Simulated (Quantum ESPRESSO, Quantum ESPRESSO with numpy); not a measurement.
# Band extrema and thermoelectric coefficients of AlGaAs2 ([001] superlattice of 1 + 1 monolayers, cell built by hand), part 7 of 7

Wanted: the gap, valleys, effective masses and constant-relaxation-time transport of AlGaAs2 ([001] superlattice of 1 + 1 monolayers, cell built by hand).

Quantum ESPRESSO 7.5; DFT PBEsol, scalar-relativistic, plane waves, GBRV ultrasoft pseudopotentials.

So far. Step 6 (Bands along a path): The path shows a direct gap of 1.00 eV (valence top at Γ, conduction bottom at Γ). Step 7 (Effective masses): The refined gap is 1.005 eV, within a few meV of the value on the ground-state mesh.

The structure was built from a prototype and need not be the compound's stable phase.

## (8) Boltzmann transport at constant relaxation time (continued)

Rigid bands, constant relaxation time; rows that the mesh does not resolve are left out; y agrees with x. Transport, by row, the first 40 of 43 rows:

| T (K) | doping (cm^-3, + holes) | mu - E_VBM (eV) | S x (uV/K) | S z (uV/K) | sigma/tau x (1/(Ω m s)) | sigma/tau z (1/(Ω m s)) | kappa_e/tau x (W/(m K s)) | kappa_e/tau z (W/(m K s)) | S² sigma/tau x (W/(m K² s)) | S² sigma/tau z (W/(m K² s)) | R_H, B along z (cm³/C) | Lorenz number (1e-8 V²/K²) | conductivity mass (m_e) | minority/majority carriers | mean S with tau ~ 1/DOS (uV/K) |
| --- | --- | --- | --- | --- | --- | --- | --- | --- | --- | --- | --- | --- | --- | --- | --- |
| 300 | -1.00e21 | 1.522 | -36.5 | -40.4 | 9.06e19 | 7.10e19 | 6.69e14 | 5.23e14 | 1.21e11 | 1.16e11 | -0.00451 | 2.46 | 0.335 | 1.00e-27 | -12.6 |
| 300 | -3.00e20 | 1.365 | -42.9 | -53.3 | 3.80e19 | 2.52e19 | 2.89e14 | 2.05e14 | 6.97e10 | 7.17e10 | -0.0167 | 2.58 | 0.251 | 1.40e-24 | 28.9 |
| 300 | -1.00e20 | 1.23 | -53.8 | -44.8 | 1.65e19 | 1.17e19 | 1.17e14 | 8.33e13 | 4.76e10 | 2.34e10 | -0.0528 | 2.37 | 0.19 | 7.90e-22 | -12 |
| 300 | 1.00e17 | 0.1526 | 754.6 | 738.9 | 5.33e15 | 5.02e15 | 3.45e10 | 3.49e10 | 3.03e9 | 2.74e9 | 40.7 | 2.21 | 0.539 | 1.50e-13 | 673.9 |
| 300 | 1.00e18 | 0.0928 | 556.4 | 540.9 | 5.33e16 | 5.01e16 | 3.45e11 | 3.49e11 | 1.65e10 | 1.47e10 | 4.08 | 2.21 | 0.539 | 1.50e-15 | 475.9 |
| 300 | 3.00e18 | 0.064 | 462.2 | 447.2 | 1.60e17 | 1.50e17 | 1.04e12 | 1.05e12 | 3.42e10 | 3.00e10 | 1.36 | 2.21 | 0.539 | 1.60e-16 | 382.2 |
| 300 | 1.00e19 | 0.0313 | 360.2 | 346.9 | 5.38e17 | 4.98e17 | 3.47e12 | 3.47e12 | 6.98e10 | 5.99e10 | 0.411 | 2.21 | 0.537 | 1.40e-17 | 281.7 |
| 300 | 3.00e19 | -0.0014 | 270.4 | 261.1 | 1.64e18 | 1.48e18 | 1.05e13 | 1.03e13 | 1.20e11 | 1.01e11 | 0.14 | 2.19 | 0.533 | 1.30e-18 | 196.6 |
| 300 | 1.00e20 | -0.0457 | 180.3 | 179.3 | 5.65e18 | 4.91e18 | 3.53e13 | 3.30e13 | 1.84e11 | 1.58e11 | 0.0452 | 2.13 | 0.521 | 7.00e-20 | 124.1 |
| 300 | 3.00e20 | -0.1048 | 106.5 | 111 | 1.77e19 | 1.55e19 | 1.09e14 | 9.89e13 | 2.01e11 | 1.91e11 | 0.0164 | 2.08 | 0.499 | 2.40e-21 | 79.8 |
| 300 | 1.00e21 | -0.2288 | 45.1 | 47.6 | 5.78e19 | 5.42e19 | 3.99e14 | 3.72e14 | 1.18e11 | 1.23e11 | 0.00483 | 2.3 | 0.498 | 5.80e-24 | 30.5 |
| 600 | -1.00e21 | 1.51 | -69.3 | -77.9 | 9.02e19 | 7.09e19 | 1.32e15 | 1.03e15 | 4.33e11 | 4.30e11 | -0.00453 | 2.43 | 0.336 | 2.50e-14 | -13.7 |
| 600 | -3.00e20 | 1.339 | -88.6 | -97.9 | 3.61e19 | 2.52e19 | 5.66e14 | 4.29e14 | 2.83e11 | 2.41e11 | -0.0172 | 2.67 | 0.261 | 2.30e-12 | 13.3 |
| 600 | -1.00e20 | 1.206 | -112 | -106.1 | 1.53e19 | 1.08e19 | 2.29e14 | 1.74e14 | 1.92e11 | 1.22e11 | -0.0544 | 2.54 | 0.204 | 9.00e-11 | -30.5 |
| 600 | -3.00e19 | 1.089 | -171.6 | -161.2 | 5.25e18 | 4.02e18 | 7.10e13 | 5.33e13 | 1.55e11 | 1.04e11 | -0.19 | 2.24 | 0.175 | 2.90e-9 | -96.8 |
| 600 | -1.00e19 | 1.011 | -249.3 | -239.1 | 1.85e18 | 1.45e18 | 2.36e13 | 1.77e13 | 1.15e11 | 8.31e10 | -0.58 | 2.1 | 0.164 | 3.90e-8 | -174.5 |
| 600 | -3.00e18 | 0.9405 | -346.3 | -336.4 | 5.66e17 | 4.50e17 | 7.05e12 | 5.27e12 | 6.79e10 | 5.10e10 | -1.95 | 2.04 | 0.16 | 5.10e-7 | -271 |
| 600 | -1.00e18 | 0.8812 | -438.9 | -429.2 | 1.90e17 | 1.52e17 | 2.35e12 | 1.76e12 | 3.66e10 | 2.79e10 | -5.87 | 2.02 | 0.159 | 4.80e-6 | -363.4 |
| 600 | -1.00e17 | 0.761 | -636 | -626.4 | 1.91e16 | 1.52e16 | 2.42e11 | 1.82e11 | 7.71e9 | 5.98e9 | -58.7 | 2.08 | 0.159 | 4.90e-4 | -560.7 |
| 600 | 1.00e17 | 0.3669 | 844.6 | 846.3 | 5.70e15 | 5.12e15 | 8.83e10 | 8.02e10 | 4.07e9 | 3.67e9 | 46 | 2.59 | 0.512 | 4.90e-4 | 754.5 |
| 600 | 1.00e18 | 0.2478 | 649.7 | 651.1 | 5.69e16 | 5.12e16 | 6.27e11 | 5.99e11 | 2.40e10 | 2.17e10 | 4.65 | 1.87 | 0.512 | 4.90e-6 | 590 |
| 600 | 3.00e18 | 0.1907 | 555.2 | 556.6 | 1.71e17 | 1.54e17 | 1.87e12 | 1.79e12 | 5.27e10 | 4.75e10 | 1.55 | 1.86 | 0.512 | 5.40e-7 | 496 |
| 600 | 1.00e19 | 0.1276 | 451.8 | 453.4 | 5.70e17 | 5.12e17 | 6.25e12 | 5.97e12 | 1.16e11 | 1.05e11 | 0.466 | 1.86 | 0.512 | 4.80e-8 | 393.5 |
| 600 | 3.00e19 | 0.0682 | 358.1 | 360.3 | 1.72e18 | 1.54e18 | 1.88e13 | 1.79e13 | 2.20e11 | 2.00e11 | 0.156 | 1.86 | 0.511 | 5.10e-9 | 302.1 |
| 600 | 1.00e20 | -0.0027 | 257.4 | 261.1 | 5.76e18 | 5.15e18 | 6.35e13 | 5.95e13 | 3.82e11 | 3.51e11 | 0.0474 | 1.86 | 0.507 | 3.90e-10 | 208.6 |
| 600 | 3.00e20 | -0.0827 | 169.9 | 174.9 | 1.74e19 | 1.57e19 | 1.98e14 | 1.83e14 | 5.03e11 | 4.82e11 | 0.0161 | 1.9 | 0.501 | 2.70e-11 | 133.5 |
| 600 | 1.00e21 | -0.2199 | 88.6 | 91.7 | 5.66e19 | 5.31e19 | 7.27e14 | 6.82e14 | 4.44e11 | 4.47e11 | 0.00482 | 2.14 | 0.508 | 5.80e-13 | 60.7 |
| 900 | -1.00e21 | 1.49 | -99.9 | -110.3 | 8.87e19 | 7.03e19 | 1.93e15 | 1.52e15 | 8.85e11 | 8.56e11 | -0.00457 | 2.42 | 0.341 | 1.10e-9 | -13.3 |
| 900 | -3.00e20 | 1.304 | -132.9 | -143.7 | 3.39e19 | 2.46e19 | 8.01e14 | 6.31e14 | 5.99e11 | 5.08e11 | -0.0175 | 2.68 | 0.274 | 4.00e-8 | -10.7 |
| 900 | -1.00e20 | 1.163 | -173.1 | -173.7 | 1.37e19 | 9.92e18 | 3.22e14 | 2.58e14 | 4.10e11 | 2.99e11 | -0.0558 | 2.69 | 0.227 | 7.40e-7 | -63 |
| 900 | -3.00e19 | 1.035 | -244.8 | -239.4 | 4.60e18 | 3.43e18 | 1.03e14 | 8.24e13 | 2.75e11 | 1.97e11 | -0.192 | 2.54 | 0.201 | 1.30e-5 | -143.4 |
| 900 | -1.00e19 | 0.9374 | -327.9 | -320.9 | 1.60e18 | 1.21e18 | 3.50e13 | 2.79e13 | 1.72e11 | 1.25e11 | -0.583 | 2.47 | 0.192 | 1.30e-4 | -229.1 |
| 900 | -3.00e18 | 0.8392 | -426.3 | -418.8 | 4.87e17 | 3.71e17 | 1.11e13 | 8.91e12 | 8.85e10 | 6.51e10 | -1.95 | 2.57 | 0.189 | 0.0016 | -329.1 |
| 900 | -1.00e18 | 0.7536 | -511.6 | -502.6 | 1.66e17 | 1.27e17 | 5.41e12 | 4.51e12 | 4.34e10 | 3.21e10 | -5.72 | 3.71 | 0.187 | 0.014 | -420.9 |
| 900 | -1.00e17 | 0.6195 | -453 | -411.1 | 3.42e16 | 2.68e16 | 9.74e12 | 8.57e12 | 7.02e9 | 4.54e9 | -23.1 | 32.7 | - | 0.45 | -545.2 |
| 900 | 1.00e17 | 0.5573 | -44.2 | 31.2 | 2.36e16 | 1.96e16 | 1.35e13 | 1.14e13 | 46200000 | 19100000 | -17.8 | 63.9 | - | 0.45 | -525.4 |
| 900 | 1.00e18 | 0.4237 | 635.4 | 649.7 | 6.01e16 | 5.45e16 | 6.12e12 | 4.86e12 | 2.43e10 | 2.30e10 | 3.69 | 10.9 | 0.491 | 0.014 | 256.9 |
| 900 | 3.00e18 | 0.3393 | 597.1 | 602.7 | 1.72e17 | 1.57e17 | 4.55e12 | 3.98e12 | 6.13e10 | 5.69e10 | 1.54 | 2.91 | 0.508 | 0.0016 | 495.1 |
| 900 | 1.00e19 | 0.2454 | 500.3 | 504.9 | 5.70e17 | 5.20e17 | 9.67e12 | 9.07e12 | 1.43e11 | 1.32e11 | 0.474 | 1.9 | 0.51 | 1.50e-4 | 445 |
| 900 | 3.00e19 | 0.1582 | 406.7 | 411.3 | 1.71e18 | 1.56e18 | 2.76e13 | 2.61e13 | 2.83e11 | 2.64e11 | 0.159 | 1.82 | 0.51 | 1.60e-5 | 356.6 |

Mean of the diagonal. Seebeck coefficient against p-type doping:

| p-type doping (cm^-3) | 300 K (μV/K) | 600 K (μV/K) | 900 K (μV/K) |
| --- | --- | --- | --- |
| 1.0e17 | 749 | 845 | -19.1 |
| 1.0e18 | 551 | 650 | 640 |
| 3.0e18 | 457 | 556 | 599 |
| 1.0e19 | 356 | 452 | 502 |
| 3.0e19 | 267 | 359 | 408 |
| 1.0e20 | 180 | 259 | 306 |
| 3.0e20 | 108 | 172 | 216 |
| 1.0e21 | 45.9 | 89.6 | 127 |

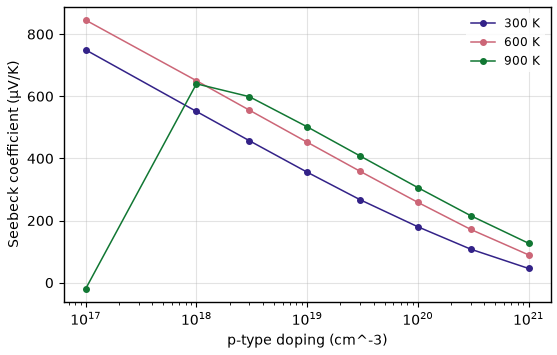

Seebeck coefficient against p-type doping.

Density of states against energy, zero at the valence-band maximum; read off at these points:

| energy (eV) | density of states (states/eV/cell) |
| --- | --- |
| -1.40 | 2.75 |
| -1.28 | 2.95 |
| -1.20 | 2.77 |
| -1.00 | 2.66 |
| -0.80 | 1.73 |
| -0.60 | 1.28 |
| -0.40 | 0.959 |
| -0.20 | 0.598 |
| 0.00 | 0.029 |
| 0.20 | 0 |
| 0.40 | 0 |
| 0.60 | 0 |
| 0.80 | 0 |
| 1.00 | 0 |
| 1.20 | 0.0430 |
| 1.40 | 0.378 |
| 1.60 | 0.691 |
| 1.80 | 1.10 |
| 2.00 | 1.51 |
| 2.20 | 1.84 |
| 2.40 | 2.46 |

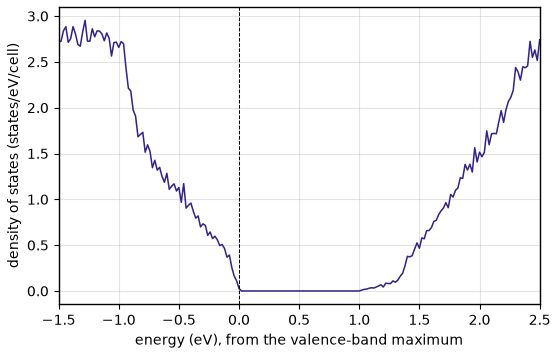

Density of states against energy.

The hot, lightly doped rows show conduction by both carriers. Its onset is set by the gap, which a semilocal level does not get right.

Settings: bands on 14×14×10 points, 1379 star functions (5 a point), sums on 81×81×60; no shift of the gap.

The thermal density-of-states mass of electrons, 0.25 mₑ, differs from 0.079 mₑ from the curvature and the valley count: further valleys within a few kT add their states.

## (9) Summary of results

```
gap                                                      : 1.005 eV, direct
valence-band maximum                                     : Γ
conduction-band minimum                                  : Γ
electron masses (mₑ)                                     : 0.068, 0.068, 0.106
hole masses along [100], from the top branch down (mₑ)   : 3.23, 0.0574, 0.455
hole masses along [001], from the top branch down (mₑ)   : 0.403, 0.403, 0.0728
Seebeck coefficient at 300 K, p-type 1e19 cm⁻³ (x, y, z) : 360, 360, 347 µV/K
```

In words: AlGaAs2 ([001] superlattice of 1 + 1 monolayers, cell built by hand) has a direct gap of 1.01 eV at this level, from Γ to Γ, with conductivity masses of 0.077 mₑ (from the curvature) for electrons and 0.54 mₑ (thermal average) for holes. The conduction valley is anisotropic: its heaviest mass is 1.6 times its lightest. It turns non-parabolic quickly (1.5 per eV), so the mass rises with filling. A second conduction valley lies only 0.007 eV higher, about kT at 300 K or less and within the error of the functional, so it shares the electrons and the place of the minimum is not settled. The valence top is 2-fold degenerate, so holes have several branches whose masses depend on direction. At 1e20 cm⁻³ and 300 K the power factor over τ is larger for holes, by a factor of 4.4; equal relaxation times are assumed, which favours heavy bands. At low doping and high temperature, carriers excited across this gap cut the Seebeck coefficient and raise the Lorenz number. Between 1e17 and 1e18 cm⁻³ the Seebeck coefficient of holes falls by 198 µV/K, the (k/e) ln 10 = 198 µV/K a decade of a non-degenerate gas. At 300 K and 1e18 cm⁻³ the holes give a Lorenz number of 2.21e-8 V²/K², against 1.86e-8 for one parabolic band: non-parabolic or further bands raise it, and so does an edge that the interpolation resolves poorly, so the value is rough. Semilocal functionals usually give gaps that are too small, and light masses that are too light along with them. Spin–orbit coupling is left out, which can shift and split bands of the heavier elements. The cell was built by hand with ideal stacking and relaxed free-standing, without a substrate.

Wall times in the study that this comes from, which may hold more runs than are used here (Quantum ESPRESSO's pw.x, PBEsol, AlGaAs2, 4 atoms, cutoff 45 Ry), all on 4 MPI ranks of Arm Neoverse N1, shared host:

| run | k-mesh | dense mesh | runs | wall time |
| --- | --- | --- | --- | --- |
| SCF | 4×4×4 | – | 1 | 14 s |
| cell relaxation | 6×6×4 | – | 1 | 2.6 min |
| SCF | 6×6×4 | – | 1 | 27 s |
| states at fixed density | 14×14×10 | 14×14×10 | 1 | 2.8 min |
| bands at fixed density | – | – | 2 | 47 s to 2.1 min each |

Each time is that of one step. Some steps read the files of earlier runs, which need not all be listed here.

[Launcher and loader lines and one remark on files are left out of these logs.]

[Logs are printed without paths, hosts, clocks, repeated set-up lines and the standing remarks that a program may print on its own settings, such as how far it seeks lower states.]

[Hosts, paths, dates, database ids (printed as entryN), source tags and the programs' standing remarks are cut or masked in the printed files.]
